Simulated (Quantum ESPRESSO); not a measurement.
# Carriers in BN (2H polytype, cell built by hand), part 2 of 5

Aim: where do the bands of BN (2H polytype, cell built by hand) have their extrema, how heavy are electrons and holes, and what Seebeck coefficient follows?

Quantum ESPRESSO 7.5; DFT PBEsol, scalar-relativistic, plane waves, GBRV ultrasoft pseudopotentials.

So far, gap on the ground-state mesh (eV): step 2 (a first look on a coarse mesh) 5.02.

### 3. Relaxing the structure

Band edges move by tens of meV for each per cent of volume, so cell and ions are relaxed before anything is read from the bands.

relax.in reads:

```
&CONTROL
  calculation   = 'vc-relax'
  prefix        = 'x'
  outdir        = './tmp'
  pseudo_dir    = './pseudo'
  tprnfor       = .true.
  tstress       = .true.
  forc_conv_thr = 2.0d-05
  etot_conv_thr = 1.0d-07
  nstep         = 40
/
&SYSTEM
  ibrav       = 0
  nat         = 4
  ntyp        = 2
  ecutwfc     = 45.0
  ecutrho     = 270.0
  occupations = 'fixed'
  nbnd        = 10
/
&ELECTRONS
  conv_thr         = 1.0d-11
  mixing_beta      = 0.7
  electron_maxstep = 100
/
&IONS
/
&CELL
  press_conv_thr = 0.1
/
ATOMIC_SPECIES
 B      10.8100  B.upf
 N      14.0070  N.upf
CELL_PARAMETERS angstrom
     2.550000000    0.000000000    0.000000000
    -1.275000000    2.208365000    0.000000000
     0.000000000    0.000000000    4.164133000
ATOMIC_POSITIONS crystal
 B      0.333333000   0.666667000   0.000000000
 B      0.666667000   0.333333000   0.500000000
 N      0.333333000   0.666667000   0.375000000
 N      0.666667000   0.333333000   0.875000000
K_POINTS automatic
 9 9 6 0 0 0
```

Command:

```bash
$ OMP_NUM_THREADS=1 mpirun -n 4 pw.x -nk 4 -in relax.in > relax.out
```

What it wrote:

```text
[banner, memory and clock lines left out]
Program PWSCF v.7.5

     Message from routine setup:
     using ibrav=0 with symmetry is DISCOURAGED, use correct ibrav instead

     G-vector sticks info

     bravais-lattice index     =            0
     lattice parameter (alat)  =       4.8188  a.u.
     unit-cell volume          =     158.2458 (a.u.)^3
     number of atoms/cell      =            4
     number of atomic types    =            2
     number of electrons       =        16.00
     number of Kohn-Sham states=           10
     kinetic-energy cutoff     =      45.0000  Ry
     charge density cutoff     =     270.0000  Ry
     scf convergence threshold =      1.0E-11
     mixing beta               =       0.7000
     number of iterations used =            8  plain     mixing
     energy convergence thresh.=      1.0E-07
     force convergence thresh. =      2.0E-05
     press convergence thresh. =      1.0E-01
     Exchange-correlation= SLA  PW   PSX  PSC
                           (   1   4  10   8   0   0   0)
     nstep                     =           40

     celldm(1)=   4.818802  celldm(2)=   0.000000  celldm(3)=   0.000000
     celldm(4)=   0.000000  celldm(5)=   0.000000  celldm(6)=   0.000000

     crystal axes: (cart. coord. in units of alat)
               a(1) = (   1.000000   0.000000   0.000000 )
               a(2) = (  -0.500000   0.866025   0.000000 )
               a(3) = (   0.000000   0.000000   1.632993 )

     reciprocal axes: (cart. coord. in units 2 pi/alat)
               b(1) = (  1.000000  0.577350 -0.000000 )
               b(2) = (  0.000000  1.154700  0.000000 )
               b(3) = (  0.000000 -0.000000  0.612372 )

     PseudoPot. # 1 for B  read from file:
     ./pseudo/B.upf
     Pseudo is Ultrasoft + core correction, Zval =  3.0
     Using radial grid of  781 points,  4 beta functions with:
                l(1) =   0
                l(2) =   0
                l(3) =   1
                l(4) =   1
     Q(r) pseudized with  8 coefficients,  rinner =    1.100   1.100   1.100

     PseudoPot. # 2 for N  read from file:
     ./pseudo/N.upf
     Pseudo is Ultrasoft + core correction, Zval =  5.0
     Using radial grid of  729 points,  4 beta functions with:
                l(1) =   0
                l(2) =   0
                l(3) =   1
                l(4) =   1
     Q(r) pseudized with  8 coefficients,  rinner =    0.900   0.900   0.900

     atomic species   valence    mass     pseudopotential
     B                 3.00    10.81000     B ( 1.00)
     N                 5.00    14.00700     N ( 1.00)

     12 Sym. Ops. (no inversion) found ( 6 have fractional translation)

   Cartesian axes

     site n.     atom                  positions (alat units)
         1        B      tau(   1) = (  -0.0000005   0.5773506   0.0000000  )
         2        B      tau(   2) = (   0.5000005   0.2886749   0.8164967  )
         3        N      tau(   3) = (  -0.0000005   0.5773506   0.6123725  )
         4        N      tau(   4) = (   0.5000005   0.2886749   1.4288692  )

     number of k points=    48
                       cart. coord. in units 2pi/alat
        k(    1) = (   0.0000000   0.0000000   0.0000000), wk =   0.0041152
        k(    2) = (   0.0000000   0.0000000   0.1020621), wk =   0.0082305
        k(    3) = (   0.0000000   0.0000000   0.2041241), wk =   0.0082305
        k(    4) = (   0.0000000   0.0000000  -0.3061862), wk =   0.0041152
        k(    5) = (   0.0000000   0.1283000   0.0000000), wk =   0.0246914
        k(    6) = (   0.0000000   0.1283000   0.1020621), wk =   0.0493827
        k(    7) = (   0.0000000   0.1283000   0.2041241), wk =   0.0493827
        k(    8) = (   0.0000000   0.1283000  -0.3061862), wk =   0.0246914
        k(    9) = (   0.0000000   0.2566001   0.0000000), wk =   0.0246914
        k(   10) = (   0.0000000   0.2566001   0.1020621), wk =   0.0493827
        k(   11) = (   0.0000000   0.2566001   0.2041241), wk =   0.0493827
        k(   12) = (   0.0000000   0.2566001  -0.3061862), wk =   0.0246914
        k(   13) = (   0.0000000   0.3849001   0.0000000), wk =   0.0246914
        k(   14) = (   0.0000000   0.3849001   0.1020621), wk =   0.0493827
        k(   15) = (   0.0000000   0.3849001   0.2041241), wk =   0.0493827
        k(   16) = (   0.0000000   0.3849001  -0.3061862), wk =   0.0246914
[...]
k(   41) = (   0.2222222   0.5132002   0.0000000), wk =   0.0493827
        k(   42) = (   0.2222222   0.5132002   0.1020621), wk =   0.0987654
        k(   43) = (   0.2222222   0.5132002   0.2041241), wk =   0.0987654
        k(   44) = (   0.2222222   0.5132002  -0.3061862), wk =   0.0493827
        k(   45) = (   0.3333333   0.5773502   0.0000000), wk =   0.0082305
        k(   46) = (   0.3333333   0.5773502   0.1020621), wk =   0.0164609
        k(   47) = (   0.3333333   0.5773502   0.2041241), wk =   0.0164609
        k(   48) = (   0.3333333   0.5773502  -0.3061862), wk =   0.0082305

     Dense  grid:    11801 G-vectors     FFT dimensions: (  25,  25,  48)

     Smooth grid:     6459 G-vectors     FFT dimensions: (  24,  24,  36)

     Initial potential from superposition of free atoms

     starting charge      15.9994, renormalised to      16.0000
     Starting wfcs are   16 randomized atomic wfcs

     per-process dynamical memory:    13.7 Mb

     Self-consistent Calculation

     iteration #  1     ecut=    45.00 Ry     beta= 0.70
     Davidson diagonalization with overlap
     ethr =  1.00E-02,  avg # of iterations =  2.3

     total energy              =     -53.16066318 Ry
     estimated scf accuracy    <       0.43046590 Ry

     iteration #  2     ecut=    45.00 Ry     beta= 0.70
     Davidson diagonalization with overlap
     ethr =  2.69E-03,  avg # of iterations =  2.0

     total energy              =     -53.27204902 Ry
     estimated scf accuracy    <       0.12645180 Ry

     iteration #  3     ecut=    45.00 Ry     beta= 0.70
     Davidson diagonalization with overlap
     ethr =  7.90E-04,  avg # of iterations =  2.0

     total energy              =     -53.28918614 Ry
     estimated scf accuracy    <       0.00248380 Ry

     iteration #  4     ecut=    45.00 Ry     beta= 0.70
     Davidson diagonalization with overlap
     ethr =  1.55E-05,  avg # of iterations =  5.0

     total energy              =     -53.29008630 Ry
     estimated scf accuracy    <       0.00180348 Ry

     iteration #  5     ecut=    45.00 Ry     beta= 0.70
     Davidson diagonalization with overlap
     ethr =  1.13E-05,  avg # of iterations =  2.0

     total energy              =     -53.29058211 Ry
[...]
-0.00000000  -0.00000000  -0.00000090           -0.00       -0.00       -0.13

     Energy error            =      9.1E-10 Ry
     Gradient error          =      1.2E-07 Ry/Bohr
     Cell gradient error     =      1.3E-01 kbar

     number of scf cycles    =   6
     number of bfgs steps    =   5

     enthalpy           old  =     -53.2912117370 Ry
     enthalpy           new  =     -53.2912117379 Ry

     CASE: enthalpy          _new < enthalpy          _old

     Message from routine bfgs :: compute_trust_radius:
     history already reset at previous step: stopping
     small trust_radius: resetting bfgs history

     new trust radius        =       0.0000568928 bohr
     new conv_thr            =            1.0E-13 Ry

     new unit-cell volume =    158.83448 a.u.^3 (    23.53684 Ang^3 )
     density =      3.50171 g/cm^3

CELL_PARAMETERS (angstrom)
   2.542222906  -0.000000000  -0.000000000
  -1.271111453   2.201629840  -0.000000000
   0.000000000   0.000000000   4.205234747

ATOMIC_POSITIONS (crystal)
B                0.3333330000        0.6666670000        0.0002685948
B                0.6666670000        0.3333330000        0.5002685948
N                0.3333330000        0.6666670000        0.3747314052
N                0.6666670000        0.3333330000        0.8747314052

     Writing config-only to output data dir ./tmp/x.save/ :
     XML data file
     NEW-OLD atomic charge density approx. for the potential
     New effective cutoffs (rho, wfc):  271.07   45.24

     per-process dynamical memory:    15.1 Mb

     Self-consistent Calculation

     iteration #  1     ecut=    45.00 Ry     beta= 0.70
     Davidson diagonalization with overlap
     ethr =  1.00E-06,  avg # of iterations =  2.0

     Threshold (ethr) on eigenvalues was too large:
     Diagonalizing with lowered threshold

     Davidson diagonalization with overlap
     ethr =  3.15E-12,  avg # of iterations =  2.4

     total energy              =     -53.29121174 Ry
     estimated scf accuracy    <          4.4E-10 Ry

     iteration #  2     ecut=    45.00 Ry     beta= 0.70
     Davidson diagonalization with overlap
     ethr =  2.74E-12,  avg # of iterations =  2.0

     total energy              =     -53.29121174 Ry
     estimated scf accuracy    <          5.2E-11 Ry

     iteration #  3     ecut=    45.00 Ry     beta= 0.70
     Davidson diagonalization with overlap
     ethr =  3.23E-13,  avg # of iterations =  2.0

     total energy              =     -53.29121174 Ry
     estimated scf accuracy    <          4.7E-12 Ry

     iteration #  4     ecut=    45.00 Ry     beta= 0.70
     Davidson diagonalization with overlap
     ethr =  1.00E-13,  avg # of iterations =  1.0

     total energy              =     -53.29121174 Ry
     estimated scf accuracy    <          1.6E-13 Ry

     iteration #  5     ecut=    45.00 Ry     beta= 0.70
     Davidson diagonalization with overlap
     ethr =  1.00E-13,  avg # of iterations =  1.0

     total energy              =     -53.29121174 Ry
     estimated scf accuracy    <          1.1E-13 Ry

     iteration #  6     ecut=    45.00 Ry     beta= 0.70
     Davidson diagonalization with overlap
     ethr =  1.00E-13,  avg # of iterations =  1.0

     End of self-consistent calculation

[...]
k =-0.0000-0.0000-0.3032 (   820 PWs)   bands (ev):

[...]
k = 0.1115 0.5791-0.0000 (   808 PWs)   bands (ev):

[...]
k = 0.1115 0.5791 0.1011 (   816 PWs)   bands (ev):

[...]
k = 0.1115 0.5791 0.2021 (   811 PWs)   bands (ev):

[...]
k = 0.1115 0.5791-0.3032 (   808 PWs)   bands (ev):

[...]
k = 0.2229 0.3861-0.0000 (   813 PWs)   bands (ev):

[...]
k = 0.2229 0.3861 0.1011 (   803 PWs)   bands (ev):

[...]
k = 0.2229 0.3861 0.2021 (   812 PWs)   bands (ev):

[...]
k = 0.2229 0.3861-0.3032 (   818 PWs)   bands (ev):

[...]
k = 0.2229 0.5148-0.0000 (   811 PWs)   bands (ev):

    -4.7255  -3.2775   2.2612   3.6839   4.5827   4.8498   6.7673   7.0709
    17.0272  22.1996

          k = 0.2229 0.5148 0.1011 (   812 PWs)   bands (ev):

    -4.6231  -3.3487   2.1290   3.2528   4.2761   5.6051   6.5386   7.5649
    17.6530  21.8911

          k = 0.2229 0.5148 0.2021 (   807 PWs)   bands (ev):

    -4.3391  -3.5799   1.9414   2.6915   4.1547   5.5873   7.1335   8.2744
    18.9910  20.7214

          k = 0.2229 0.5148-0.3032 (   800 PWs)   bands (ev):

    -3.9489  -3.9489   2.1284   2.1284   4.7375   4.7375   8.1571   8.1571
    19.8496  19.8496

          k = 0.3344 0.5791-0.0000 (   801 PWs)   bands (ev):

    -3.7310  -3.7309   1.9597   4.1052   4.1053   5.8251   5.8626   5.8627
    16.3005  24.8554

          k = 0.3344 0.5791 0.1011 (   810 PWs)   bands (ev):

    -3.6938  -3.6938   2.1386   3.4781   3.4781   5.4154   6.6579   6.6580
    17.0511  23.2593

          k = 0.3344 0.5791 0.2021 (   804 PWs)   bands (ev):

    -3.6159  -3.6159   2.6621   2.7307   2.7307   4.4849   7.7831   7.7831
    18.9556  21.3978

          k = 0.3344 0.5791-0.3032 (   798 PWs)   bands (ev):

    -3.5750  -3.5750   2.4453   2.4453   3.4823   3.4823   8.2840   8.2841
    20.6332  20.6332

     highest occupied, lowest unoccupied level (ev):    11.3510   16.3005

!    total energy              =     -53.29121174 Ry
     estimated scf accuracy    <          1.5E-14 Ry

     The total energy is the sum of the following terms:
     one-electron contribution =       9.16797748 Ry
     hartree contribution      =       7.16916207 Ry
     xc contribution           =     -16.94865328 Ry
     ewald contribution        =     -52.67969801 Ry

     convergence has been achieved in   6 iterations

     Forces acting on atoms (cartesian axes, Ry/au):

     atom    1 type  1   force =    -0.00000000   -0.00000000   -0.00000000
     atom    2 type  1   force =     0.00000000    0.00000000   -0.00000000
     atom    3 type  2   force =     0.00000000    0.00000000    0.00000000
     atom    4 type  2   force =     0.00000000   -0.00000000    0.00000000

     Total force =     0.000000     Total SCF correction =     0.000000
     SCF correction compared to forces is large: reduce conv_thr to get better values

     Computing stress (Cartesian axis) and pressure

          total   stress  (Ry/bohr**3)                   (kbar)     P=        0.07
   0.00000033   0.00000000   0.00000000            0.05        0.00        0.00
   0.00000000   0.00000033   0.00000000            0.00        0.05        0.00
  -0.00000000  -0.00000000   0.00000076           -0.00       -0.00        0.11

     Message from routine bfgs:
     history already reset at previous step: exiting
     Energy error            =      2.2E-10 Ry
     Gradient error          =      1.5E-09 Ry/Bohr
     Cell gradient error     =      1.1E-01 kbar

     bfgs failed after   7 scf cycles and   6 bfgs steps, convergence not achieved
     (criteria: energy <  1.0E-07 Ry, force <  2.0E-05 Ry/Bohr, cell <  1.0E-01 kbar)

     End of BFGS Geometry Optimization

     Final enthalpy           =     -53.2912117381 Ry

     File ./tmp/x.bfgs deleted, as requested
Begin final coordinates
     new unit-cell volume =    158.83448 a.u.^3 (    23.53684 Ang^3 )
     density =      3.50171 g/cm^3

CELL_PARAMETERS (angstrom)
   2.542222906  -0.000000000  -0.000000000
  -1.271111453   2.201629840  -0.000000000
   0.000000000   0.000000000   4.205234747

ATOMIC_POSITIONS (crystal)
B                0.3333330000        0.6666670000        0.0002685948
B                0.6666670000        0.3333330000        0.5002685948
N                0.3333330000        0.6666670000        0.3747314052
N                0.6666670000        0.3333330000        0.8747314052
End final coordinates

     Writing config-only to output data dir ./tmp/x.save/ :
     XML data file

     XML data file, charge density, pseudopotentials, collected wavefunctions
```

Elapsed: 11 s, on 4 MPI ranks of Arm Neoverse V1, shared host; peak memory 0.08 GiB.

Step by step:

```csv
step,energy less that of the first step (eV),largest force (eV/Å),volume (Å³)
1,0.0000,0.0249,23.45
2,-0.0044,0.0344,23.64
3,-0.0085,0.0092,23.53
4,-0.0085,0.0014,23.55
5,-0.0085,0.0004,23.54
6,-0.0085,0.0000,23.54
7,-0.0085,0.0000,23.54
```

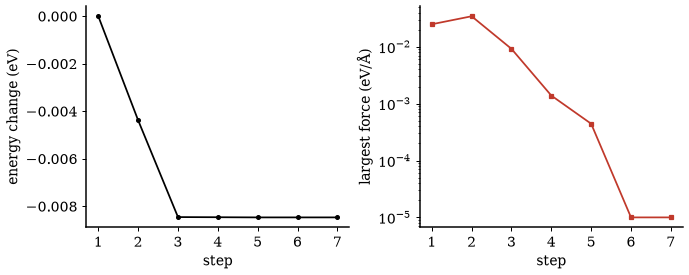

Energy and largest force along the relaxation.

```csv
"conventional cell, symmetrised",before,after,change
a (Å),2.550,2.542,-0.3 %
b (Å),2.550,2.542,-0.3 %
c (Å),4.164,4.205,+1.0 %
volume (Å³/atom),5.86,5.88,+0.4 %
```

The relaxed structure:

```xyz
4
Lattice="2.5422 0.0000 0.0000 -1.2711 2.2016 0.0000 0.0000 0.0000 4.2052" Properties=species:S:1:pos:R:3 pbc="T T T"
B     0.0000    1.4678    0.0011
B     1.2711    0.7339    2.1037
N     0.0000    1.4678    1.5758
N     1.2711    0.7339    3.6785
```

This step gave:

| Quantity | Value |
| --- | --- |
| free energy | -725.0639 eV |
| energy per atom | -181.2660 eV |
| volume per atom | 5.884 Å³ |
| pressure | 0.007000 GPa |
| gap on the ground-state mesh | 4.949 eV |

The cell grew by 0.4 % in volume.

(Continued in part 3 of 5.)

[Launcher and loader lines and one remark on files are left out of these logs.]

[Logs are printed without paths, hosts, clocks, repeated set-up lines and the standing remarks that a program may print on its own settings, such as how far it seeks lower states.]

[Hosts, paths, dates, database ids (printed as entryN), source tags and the programs' standing remarks are cut or masked in the printed files.]
